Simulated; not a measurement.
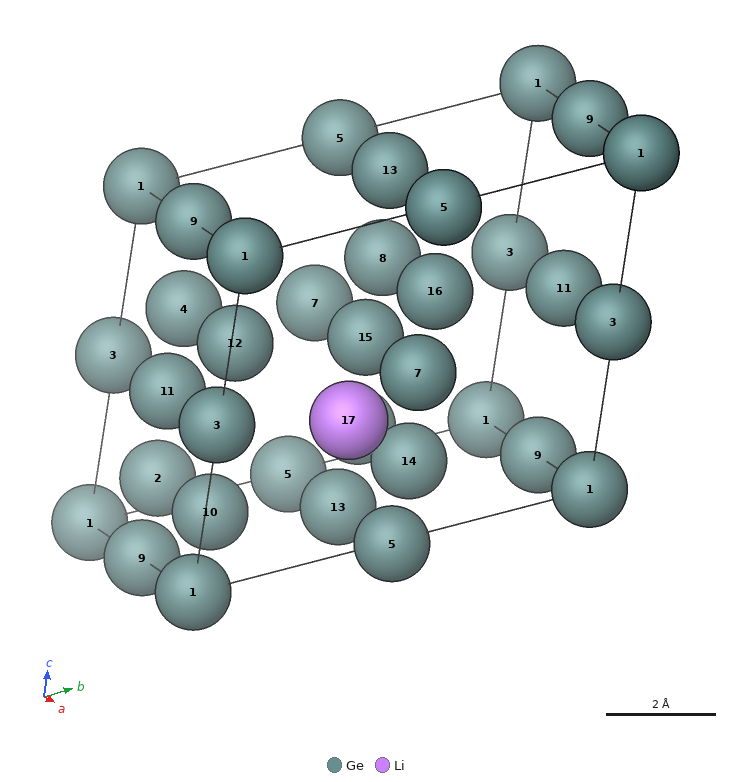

**Figure 1.** The structure as given in the input (spheres-only view of the cell of the calculation, seen slightly off an axis; atoms are numbered from 1 in the order of the input). An atom can appear more than once, as a periodic image.

## LiGe16: molecular dynamics (part 1 of 2)

The run: molecular dynamics of LiGe16 (defect cell, 17 atoms in the cell). Method and program: DFT PBE-D3(BJ), scalar-relativistic, plane waves, PAW, no spin polarisation.

It belongs to a series of runs on one base structure; here: dynamics from the start. Figures and captions count atoms from 1; the log counts them from 0 in places.

## The input
```yaml
accuracy: low
crystal:
  lattice:
    - [0.0, 5.66, 5.66]
    - [5.66, 0.0, 5.66]
    - [5.66, 5.66, 0.0]
  atoms:
    - { symbol: Ge, position: [-0.00377941, 0.00136784, 0.00115937] }
    - { symbol: Ge, position: [0.12707743, 0.12296017, 0.12291309] }
    - { symbol: Ge, position: [0.00184491, -0.00567337, 0.50193864] }
    - { symbol: Ge, position: [0.12701256, 0.12303652, 0.62695285] }
    - { symbol: Ge, position: [0.00219825, 0.50218461, -0.00663993] }
    - { symbol: Ge, position: [0.12716166, 0.62716764, 0.1228305] }
    - { symbol: Ge, position: [0.0020519, 0.5020399, 0.50215986] }
    - { symbol: Ge, position: [0.12528217, 0.62539627, 0.62447469] }
    - { symbol: Ge, position: [0.50126708, 0.00128978, 0.00107805] }
    - { symbol: Ge, position: [0.62490196, 0.12486367, 0.12518363] }
    - { symbol: Ge, position: [0.50119313, 0.00121626, 0.4964941] }
    - { symbol: Ge, position: [0.62309661, 0.12310673, 0.62688279] }
    - { symbol: Ge, position: [0.50136508, 0.49618346, 0.00117943] }
    - { symbol: Ge, position: [0.62293535, 0.6271005, 0.12289792] }
    - { symbol: Ge, position: [0.49420601, 0.50187681, 0.5019836] }
    - { symbol: Ge, position: [0.62301122, 0.62703603, 0.62696998] }
    - { symbol: Li, position: [0.87635369, 0.37683278, 0.37244122] }
basis:
  ecutwfc: 420.0
kpoints:
  mp_grid: { grid: [2, 2, 2] }
hamiltonian:
  xc: pbe
  dispersion: d3bj
scf:
  occupations: { method: fermi_dirac, width: 0.15 }
  lower_state_search: "off"
md:
  timestep: 1
  n_steps: 120
  ensemble: nve
  temperature: 2400.0
  initial_velocities: maxwell_boltzmann
  seed: 235743
```

Hardware: 2 threads of AMD EPYC (Zen 3), 16 GiB of memory available, shared host.

Run as:
```bash
dft run input.yaml --threads 2 --pin off --max-ram 5120MiB --backend cpu --events-out ev --progress --plain --runs-dir out
```

## Log
```
Warning: md: disabling space-group detection — thermal motion breaks the input geometry's symmetry, so no spatial operation reduces the k-mesh or symmetrises the density; time reversal is kept, so that k and −k are solved as one point where they differ and the mesh holds both, and exact exchange and, on two spinor components, a DFT+U term hold to it where the run has them: on two components no moment then forms, and a state that bears one, which a typed moment (crystal.atoms[].spin; refused beside efield: under a hybrid functional) reaches, can lie lower, under hf by electronvolts; crystal.symmetry.detect: false (a key that needs symmetry detection or time reversal refuses this as the deck is read) with time_reversal: false beside it drops time reversal too
band count auto-derived: 140 (N_el = 227.0; filled up to band 114; 137 by the electrons, moments and atoms)
Engine: dft, x86_64-unknown-linux-gnu
Pseudopotentials: kind: paw
Pseudopotential: Ge, paw, valence charge 14, recommended cutoff 420 eV (normal), Ge.paw
Pseudopotential: Li, paw, valence charge 3, recommended cutoff 420 eV (normal), Li.paw
Functional definition: PBE
  parameter kappa = 0.804
  parameter beta = 0.06672455060314922
  exchange = pbe_x(kappa = kappa, mu = beta*pi^2/3)
  correlation = pbe_c(beta = beta)
Crystal: 17 atoms, lattice volume = 362.643 Å³
Basis set: ecut = 420 eV, 7119 PW (Γ), exchange–correlation on 108×108×108 points (8 copies of the dense FFT grid, shifted against one another)
Bands: 140, of which v1, the nominal top of the filled ones, is band 114 counted from 1 (113 counted from 0)
Symmetry: 1 space group operations
k-points: 8
Non-local potential: Ge, projectors of the file, l = 0: 2, l = 1: 2, l = 2: 3, l = 3: 1
Non-local potential: Li, projectors of the file, l = 0: 3, l = 1: 2, l = 2: 1
PAW form: soft (Blöchl's): semilocal exchange-correlation on the pseudo side does not see the compensation charge
PAW one-centre angular grid: Ge, 590 points (default); XC on 64 Gauss nodes
PAW one-centre angular grid: Li, 110 points (default); XC on 64 Gauss nodes
Initial density: superposition of atomic densities (neutral atoms: chi_scale 0, normalization atom), corrected by the library's trained network
Initial wavefunctions: pseudopotential atomic-orbital guess
Functional: x = pbe(κ = 0.804, μ = 0.2195149727645171), c = pbe(β = 0.06672455060314922)
SCF iter   1: F=—  HF=-68927.345219 eV  |F-HF|=—  |Δ(HF+E_count)|=         —  Δρ=1.71e-3  dr2=2.90e-2  ethr=1.77e-3  ⟨swp⟩=5.2  Hψ=3746  notcnv=0  defer=4
preconditioner: auto → LDOS  [metal: Δε(μ)=0.357 eV  Ē_g=22.766 eV  σ=0.150 eV  W_gap=0.47  n_scr=112 (ndim 8)  ℏωp=29.2 eV  f_vac=0.064  D(μ)=4.17/eV (n_scr^D=14)  β→1.0]
SCF iter   2: F=—  HF=-68927.339415 eV  |F-HF|=—  |Δ(HF+E_count)|=   5.80e-3  Δρ=1.97e-3  dr2=1.40e-2  ethr=1.28e-5  ⟨swp⟩=2.0  Hψ=2209  notcnv=0  defer=5
SCF iter   3: F=—  HF=-68927.330564 eV  |F-HF|=—  |Δ(HF+E_count)|=   8.85e-3  Δρ=2.40e-4  dr2=3.27e-4  ethr=6.15e-6  ⟨swp⟩=2.0  Hψ=2001  notcnv=0  defer=5
SCF iter   4: F=—  HF=-68927.330559 eV  |F-HF|=—  |Δ(HF+E_count)|=   5.17e-6  Δρ=6.35e-5  dr2=2.99e-5  ethr=1.44e-7  ⟨swp⟩=2.0  Hψ=1991  notcnv=0  defer=5
SCF iter   5: F=—  HF=-68927.330511 eV  |F-HF|=—  |Δ(HF+E_count)|=   4.79e-5  Δρ=3.25e-5  dr2=9.54e-6  ethr=1.32e-8  ⟨swp⟩=2.0  Hψ=2031  notcnv=0  defer=5
SCF iter   6: F=—  HF=-68927.330471 eV  |F-HF|=—  |Δ(HF+E_count)|=   4.02e-5  Δρ=7.64e-6  dr2=2.00e-7  ethr=4.20e-9  ⟨swp⟩=2.0  Hψ=2009  notcnv=0  defer=5
SCF iter   7: F=—  HF=-68927.330471 eV  |F-HF|=—  |Δ(HF+E_count)|=   2.19e-7  Δρ=2.48e-6  dr2=3.17e-8  ethr=8.82e-11  ⟨swp⟩=2.0  Hψ=2034  notcnv=0  defer=5
SCF iter   8: F=-68927.330471 eV  HF=-68927.330471 eV  |F-HF|=4.95e-10  |Δ(HF+E_count)|=   1.24e-8  Δρ=4.92e-7  dr2=8.72e-10  ethr=7.49e-12  ⟨swp⟩=4.0  Hψ=3246  notcnv=0
SCF 1 converged in 8 iterations: F = -68927.330471 eV  dr2 = 8.72e-10
  greatest PAW one-centre occupation: 1.000 electrons in one spin orbital (limit 2), on the Li atom at site 16 (counted from 0), in its partial waves of l = 0
md step     0: t =     0.00 fs  T =  2400.0 K  F+E_penalty+E_count = -68927.33047124 eV  E_kin = 4.963584 eV  conserved = -68922.36688728 eV  (8 SCF iters)
Initial density: handed on by an earlier stage of this run
Initial wavefunctions: those handed on with the density
iter 1 solved again at ethr=8.90e-7 eV; its pass at ethr=3.10e-3 eV (dr2=2.02e-3 eV) is discarded
SCF iter   1: F=—  HF=-68927.322176 eV  |F-HF|=—  |Δ(HF+E_count)|=         —  Δρ=8.72e-4  dr2=1.85e-3  ethr=8.90e-7  ⟨swp⟩=2.0  Hψ=5333  notcnv=0
preconditioner: auto → LDOS  [metal: Δε(μ)=0.347 eV  Ē_g=22.724 eV  σ=0.150 eV  W_gap=0.47  n_scr=112 (ndim 8)  ℏωp=29.2 eV  f_vac=0.069  D(μ)=4.22/eV (n_scr^D=14)  β→1.0]
SCF iter   2: F=—  HF=-68927.322146 eV  |F-HF|=—  |Δ(HF+E_count)|=   3.00e-5  Δρ=2.69e-4  dr2=6.31e-4  ethr=8.13e-7  ⟨swp⟩=2.0  Hψ=2063  notcnv=0
SCF iter   3: F=—  HF=-68927.321967 eV  |F-HF|=—  |Δ(HF+E_count)|=   1.78e-4  Δρ=7.74e-5  dr2=5.52e-5  ethr=2.78e-7  ⟨swp⟩=2.0  Hψ=2058  notcnv=0
SCF iter   4: F=—  HF=-68927.321907 eV  |F-HF|=—  |Δ(HF+E_count)|=   6.06e-5  Δρ=1.63e-5  dr2=1.54e-6  ethr=2.43e-8  ⟨swp⟩=3.0  Hψ=2268  notcnv=0
SCF iter   5: F=—  HF=-68927.321864 eV  |F-HF|=—  |Δ(HF+E_count)|=   4.29e-5  Δρ=3.88e-6  dr2=5.57e-8  ethr=6.80e-10  ⟨swp⟩=2.9  Hψ=2445  notcnv=0
SCF iter   6: F=-68927.321864 eV  HF=-68927.321864 eV  |F-HF|=1.56e-9  |Δ(HF+E_count)|=   3.57e-8  Δρ=1.22e-6  dr2=5.61e-9  ethr=7.49e-12  ⟨swp⟩=4.0  Hψ=3252  notcnv=0
SCF 2 converged in 6 iterations: F = -68927.321864 eV  dr2 = 5.61e-9
md step     1: t =     1.00 fs  T =  2395.8 K  F+E_penalty+E_count = -68927.32186394 eV  E_kin = 4.954968 eV  conserved = -68922.36689602 eV  (6 SCF iters)
[... from here on the SCF iterations and repeated set-up lines of each step are left out, up to the last step ...]
SCF 3 converged in 6 iterations: F = -68927.297276 eV  dr2 = 5.66e-9
md step     2: t =     2.00 fs  T =  2383.9 K  F+E_penalty+E_count = -68927.29727649 eV  E_kin = 4.930384 eV  conserved = -68922.36689289 eV  (6 SCF iters)
md step     3: t =     3.00 fs  T =  2364.4 K  F+E_penalty+E_count = -68927.25681231 eV  E_kin = 4.889935 eV  conserved = -68922.36687752 eV  (6 SCF iters)
md step     4: t =     4.00 fs  T =  2337.3 K  F+E_penalty+E_count = -68927.20076018 eV  E_kin = 4.833910 eV  conserved = -68922.36685020 eV  (6 SCF iters)
md step     5: t =     5.00 fs  T =  2302.9 K  F+E_penalty+E_count = -68927.12959109 eV  E_kin = 4.762780 eV  conserved = -68922.36681112 eV  (3 SCF iters)
md step     6: t =     6.00 fs  T =  2261.5 K  F+E_penalty+E_count = -68927.04395226 eV  E_kin = 4.677191 eV  conserved = -68922.36676104 eV  (3 SCF iters)
md step     7: t =     7.00 fs  T =  2213.5 K  F+E_penalty+E_count = -68926.94465887 eV  E_kin = 4.577958 eV  conserved = -68922.36670096 eV  (3 SCF iters)
md step     8: t =     8.00 fs  T =  2159.4 K  F+E_penalty+E_count = -68926.83268440 eV  E_kin = 4.466053 eV  conserved = -68922.36663153 eV  (2 SCF iters)
md step     9: t =     9.00 fs  T =  2099.7 K  F+E_penalty+E_count = -68926.70914988 eV  E_kin = 4.342596 eV  conserved = -68922.36655342 eV  (3 SCF iters)
md step    10: t =    10.00 fs  T =  2035.1 K  F+E_penalty+E_count = -68926.57531262 eV  E_kin = 4.208845 eV  conserved = -68922.36646757 eV  (6 SCF iters)
md step    11: t =    11.00 fs  T =  1966.1 K  F+E_penalty+E_count = -68926.43255488 eV  E_kin = 4.066180 eV  conserved = -68922.36637456 eV  (3 SCF iters)
md step    12: t =    12.00 fs  T =  1893.5 K  F+E_penalty+E_count = -68926.28237205 eV  E_kin = 3.916097 eV  conserved = -68922.36627521 eV  (3 SCF iters)
md step    13: t =    13.00 fs  T =  1818.1 K  F+E_penalty+E_count = -68926.12636010 eV  E_kin = 3.760190 eV  conserved = -68922.36617047 eV  (3 SCF iters)
md step    14: t =    14.00 fs  T =  1740.7 K  F+E_penalty+E_count = -68925.96620148 eV  E_kin = 3.600140 eV  conserved = -68922.36606108 eV  (2 SCF iters)
md step    15: t =    15.00 fs  T =  1662.2 K  F+E_penalty+E_count = -68925.80364865 eV  E_kin = 3.437700 eV  conserved = -68922.36594828 eV  (3 SCF iters)
md step    16: t =    16.00 fs  T =  1583.4 K  F+E_penalty+E_count = -68925.64050376 eV  E_kin = 3.274670 eV  conserved = -68922.36583334 eV  (2 SCF iters)
md step    17: t =    17.00 fs  T =  1505.1 K  F+E_penalty+E_count = -68925.47859512 eV  E_kin = 3.112877 eV  conserved = -68922.36571829 eV  (3 SCF iters)
md step    18: t =    18.00 fs  T =  1428.4 K  F+E_penalty+E_count = -68925.31974892 eV  E_kin = 2.954144 eV  conserved = -68922.36560519 eV  (3 SCF iters)
md step    19: t =    19.00 fs  T =  1354.0 K  F+E_penalty+E_count = -68925.16575791 eV  E_kin = 2.800262 eV  conserved = -68922.36549610 eV  (2 SCF iters)
md step    20: t =    20.00 fs  T =  1282.8 K  F+E_penalty+E_count = -68925.01834654 eV  E_kin = 2.652953 eV  conserved = -68922.36539318 eV  (6 SCF iters)
md step    21: t =    21.00 fs  T =  1215.5 K  F+E_penalty+E_count = -68924.87913555 eV  E_kin = 2.513837 eV  conserved = -68922.36529885 eV  (3 SCF iters)
md step    22: t =    22.00 fs  T =  1152.9 K  F+E_penalty+E_count = -68924.74960616 eV  E_kin = 2.384391 eV  conserved = -68922.36521522 eV  (2 SCF iters)
md step    23: t =    23.00 fs  T =  1095.6 K  F+E_penalty+E_count = -68924.63106680 eV  E_kin = 2.265922 eV  conserved = -68922.36514441 eV  (3 SCF iters)
md step    24: t =    24.00 fs  T =  1044.2 K  F+E_penalty+E_count = -68924.52462344 eV  E_kin = 2.159535 eV  conserved = -68922.36508798 eV  (2 SCF iters)
md step    25: t =    25.00 fs  T =   999.0 K  F+E_penalty+E_count = -68924.43115534 eV  E_kin = 2.066108 eV  conserved = -68922.36504700 eV  (3 SCF iters)
md step    26: t =    26.00 fs  T =   960.4 K  F+E_penalty+E_count = -68924.35129766 eV  E_kin = 1.986276 eV  conserved = -68922.36502212 eV  (2 SCF iters)
md step    27: t =    27.00 fs  T =   928.6 K  F+E_penalty+E_count = -68924.28543162 eV  E_kin = 1.920418 eV  conserved = -68922.36501355 eV  (3 SCF iters)
md step    28: t =    28.00 fs  T =   903.5 K  F+E_penalty+E_count = -68924.23368245 eV  E_kin = 1.868662 eV  conserved = -68922.36502070 eV  (2 SCF iters)
md step    29: t =    29.00 fs  T =   885.3 K  F+E_penalty+E_count = -68924.19592561 eV  E_kin = 1.830883 eV  conserved = -68922.36504278 eV  (3 SCF iters)
md step    30: t =    30.00 fs  T =   873.6 K  F+E_penalty+E_count = -68924.17180027 eV  E_kin = 1.806722 eV  conserved = -68922.36507857 eV  (6 SCF iters)
md step    31: t =    31.00 fs  T =   868.2 K  F+E_penalty+E_count = -68924.16072964 eV  E_kin = 1.795603 eV  conserved = -68922.36512639 eV  (2 SCF iters)
md step    32: t =    32.00 fs  T =   868.8 K  F+E_penalty+E_count = -68924.16194642 eV  E_kin = 1.796762 eV  conserved = -68922.36518421 eV  (3 SCF iters)
md step    33: t =    33.00 fs  T =   874.8 K  F+E_penalty+E_count = -68924.17452334 eV  E_kin = 1.809273 eV  conserved = -68922.36524988 eV  (2 SCF iters)
md step    34: t =    34.00 fs  T =   885.9 K  F+E_penalty+E_count = -68924.19740552 eV  E_kin = 1.832084 eV  conserved = -68922.36532115 eV  (3 SCF iters)
md step    35: t =    35.00 fs  T =   901.3 K  F+E_penalty+E_count = -68924.22944491 eV  E_kin = 1.864049 eV  conserved = -68922.36539575 eV  (2 SCF iters)
md step    36: t =    36.00 fs  T =   920.6 K  F+E_penalty+E_count = -68924.26943422 eV  E_kin = 1.903963 eV  conserved = -68922.36547162 eV  (3 SCF iters)
md step    37: t =    37.00 fs  T =   943.2 K  F+E_penalty+E_count = -68924.31613977 eV  E_kin = 1.950593 eV  conserved = -68922.36554692 eV  (2 SCF iters)
md step    38: t =    38.00 fs  T =   968.4 K  F+E_penalty+E_count = -68924.36833189 eV  E_kin = 2.002712 eV  conserved = -68922.36561981 eV  (3 SCF iters)
md step    39: t =    39.00 fs  T =   995.6 K  F+E_penalty+E_count = -68924.42481193 eV  E_kin = 2.059123 eV  conserved = -68922.36568881 eV  (2 SCF iters)
md step    40: t =    40.00 fs  T =  1024.4 K  F+E_penalty+E_count = -68924.48443546 eV  E_kin = 2.118683 eV  conserved = -68922.36575283 eV  (6 SCF iters)
md step    41: t =    41.00 fs  T =  1054.2 K  F+E_penalty+E_count = -68924.54613089 eV  E_kin = 2.180320 eV  conserved = -68922.36581103 eV  (3 SCF iters)
md step    42: t =    42.00 fs  T =  1084.6 K  F+E_penalty+E_count = -68924.60891400 eV  E_kin = 2.243051 eV  conserved = -68922.36586278 eV  (2 SCF iters)
md step    43: t =    43.00 fs  T =  1115.0 K  F+E_penalty+E_count = -68924.67189772 eV  E_kin = 2.305990 eV  conserved = -68922.36590780 eV  (3 SCF iters)
md step    44: t =    44.00 fs  T =  1145.1 K  F+E_penalty+E_count = -68924.73429758 eV  E_kin = 2.368352 eV  conserved = -68922.36594593 eV  (2 SCF iters)
md step    45: t =    45.00 fs  T =  1174.7 K  F+E_penalty+E_count = -68924.79543368 eV  E_kin = 2.429456 eV  conserved = -68922.36597745 eV  (3 SCF iters)
md step    46: t =    46.00 fs  T =  1203.4 K  F+E_penalty+E_count = -68924.85472869 eV  E_kin = 2.488726 eV  conserved = -68922.36600257 eV  (2 SCF iters)
md step    47: t =    47.00 fs  T =  1230.9 K  F+E_penalty+E_count = -68924.91170370 eV  E_kin = 2.545682 eV  conserved = -68922.36602187 eV  (3 SCF iters)
md step    48: t =    48.00 fs  T =  1257.1 K  F+E_penalty+E_count = -68924.96597139 eV  E_kin = 2.599935 eV  conserved = -68922.36603593 eV  (2 SCF iters)
md step    49: t =    49.00 fs  T =  1281.9 K  F+E_penalty+E_count = -68925.01722762 eV  E_kin = 2.651182 eV  conserved = -68922.36604536 eV  (3 SCF iters)
md step    50: t =    50.00 fs  T =  1305.1 K  F+E_penalty+E_count = -68925.06524234 eV  E_kin = 2.699191 eV  conserved = -68922.36605084 eV  (6 SCF iters)
md step    51: t =    51.00 fs  T =  1326.7 K  F+E_penalty+E_count = -68925.10984997 eV  E_kin = 2.743797 eV  conserved = -68922.36605306 eV  (2 SCF iters)
md step    52: t =    52.00 fs  T =  1346.6 K  F+E_penalty+E_count = -68925.15093952 eV  E_kin = 2.784887 eV  conserved = -68922.36605245 eV  (4 SCF iters)
md step    53: t =    53.00 fs  T =  1364.7 K  F+E_penalty+E_count = -68925.18844562 eV  E_kin = 2.822396 eV  conserved = -68922.36604967 eV  (2 SCF iters)
md step    54: t =    54.00 fs  T =  1381.1 K  F+E_penalty+E_count = -68925.22233982 eV  E_kin = 2.856295 eV  conserved = -68922.36604519 eV  (3 SCF iters)
md step    55: t =    55.00 fs  T =  1395.7 K  F+E_penalty+E_count = -68925.25262317 eV  E_kin = 2.886584 eV  conserved = -68922.36603938 eV  (2 SCF iters)
md step    56: t =    56.00 fs  T =  1408.6 K  F+E_penalty+E_count = -68925.27931960 eV  E_kin = 2.913287 eV  conserved = -68922.36603267 eV  (3 SCF iters)
md step    57: t =    57.00 fs  T =  1419.8 K  F+E_penalty+E_count = -68925.30247062 eV  E_kin = 2.936445 eV  conserved = -68922.36602534 eV  (2 SCF iters)
md step    58: t =    58.00 fs  T =  1429.3 K  F+E_penalty+E_count = -68925.32213083 eV  E_kin = 2.956113 eV  conserved = -68922.36601757 eV  (3 SCF iters)
md step    59: t =    59.00 fs  T =  1437.2 K  F+E_penalty+E_count = -68925.33836480 eV  E_kin = 2.972355 eV  conserved = -68922.36600941 eV  (2 SCF iters)
md step    60: t =    60.00 fs  T =  1443.4 K  F+E_penalty+E_count = -68925.35124495 eV  E_kin = 2.985244 eV  conserved = -68922.36600108 eV  (6 SCF iters)
md step    61: t =    61.00 fs  T =  1448.1 K  F+E_penalty+E_count = -68925.36084974 eV  E_kin = 2.994857 eV  conserved = -68922.36599257 eV  (3 SCF iters)
md step    62: t =    62.00 fs  T =  1451.2 K  F+E_penalty+E_count = -68925.36726341 eV  E_kin = 3.001280 eV  conserved = -68922.36598385 eV  (2 SCF iters)
md step    63: t =    63.00 fs  T =  1452.8 K  F+E_penalty+E_count = -68925.37057566 eV  E_kin = 3.004601 eV  conserved = -68922.36597506 eV  (3 SCF iters)
md step    64: t =    64.00 fs  T =  1452.9 K  F+E_penalty+E_count = -68925.37088190 eV  E_kin = 3.004916 eV  conserved = -68922.36596596 eV  (2 SCF iters)
md step    65: t =    65.00 fs  T =  1451.7 K  F+E_penalty+E_count = -68925.36828423 eV  E_kin = 3.002328 eV  conserved = -68922.36595652 eV  (3 SCF iters)
md step    66: t =    66.00 fs  T =  1449.1 K  F+E_penalty+E_count = -68925.36289184 eV  E_kin = 2.996945 eV  conserved = -68922.36594661 eV  (2 SCF iters)
md step    67: t =    67.00 fs  T =  1445.2 K  F+E_penalty+E_count = -68925.35482214 eV  E_kin = 2.988886 eV  conserved = -68922.36593631 eV  (3 SCF iters)
md step    68: t =    68.00 fs  T =  1440.1 K  F+E_penalty+E_count = -68925.34420120 eV  E_kin = 2.978276 eV  conserved = -68922.36592551 eV  (2 SCF iters)
md step    69: t =    69.00 fs  T =  1433.8 K  F+E_penalty+E_count = -68925.33116439 eV  E_kin = 2.965250 eV  conserved = -68922.36591415 eV  (3 SCF iters)
md step    70: t =    70.00 fs  T =  1426.4 K  F+E_penalty+E_count = -68925.31585658 eV  E_kin = 2.949954 eV  conserved = -68922.36590238 eV  (6 SCF iters)
md step    71: t =    71.00 fs  T =  1417.9 K  F+E_penalty+E_count = -68925.29843192 eV  E_kin = 2.932542 eV  conserved = -68922.36589006 eV  (3 SCF iters)
md step    72: t =    72.00 fs  T =  1408.6 K  F+E_penalty+E_count = -68925.27905350 eV  E_kin = 2.913176 eV  conserved = -68922.36587729 eV  (2 SCF iters)
md step    73: t =    73.00 fs  T =  1398.4 K  F+E_penalty+E_count = -68925.25789245 eV  E_kin = 2.892028 eV  conserved = -68922.36586429 eV  (3 SCF iters)
md step    74: t =    74.00 fs  T =  1387.4 K  F+E_penalty+E_count = -68925.23512674 eV  E_kin = 2.869276 eV  conserved = -68922.36585101 eV  (2 SCF iters)
md step    75: t =    75.00 fs  T =  1375.7 K  F+E_penalty+E_count = -68925.21093977 eV  E_kin = 2.845102 eV  conserved = -68922.36583757 eV  (3 SCF iters)
md step    76: t =    76.00 fs  T =  1363.4 K  F+E_penalty+E_count = -68925.18551854 eV  E_kin = 2.819694 eV  conserved = -68922.36582408 eV  (2 SCF iters)
md step    77: t =    77.00 fs  T =  1350.6 K  F+E_penalty+E_count = -68925.15905180 eV  E_kin = 2.793241 eV  conserved = -68922.36581070 eV  (3 SCF iters)
md step    78: t =    78.00 fs  T =  1337.4 K  F+E_penalty+E_count = -68925.13172791 eV  E_kin = 2.765930 eV  conserved = -68922.36579755 eV  (2 SCF iters)
md step    79: t =    79.00 fs  T =  1323.9 K  F+E_penalty+E_count = -68925.10373280 eV  E_kin = 2.737948 eV  conserved = -68922.36578480 eV  (3 SCF iters)
md step    80: t =    80.00 fs  T =  1310.1 K  F+E_penalty+E_count = -68925.07524760 eV  E_kin = 2.709475 eV  conserved = -68922.36577256 eV  (6 SCF iters)
```

Timing: the PBE-D3(BJ) dynamics run behind this (17 atoms in its input) took 19 min of wall time on 2 threads of AMD EPYC 7R43 (Zen 3). The machine was shared, so the time is rough. The program was a development build.
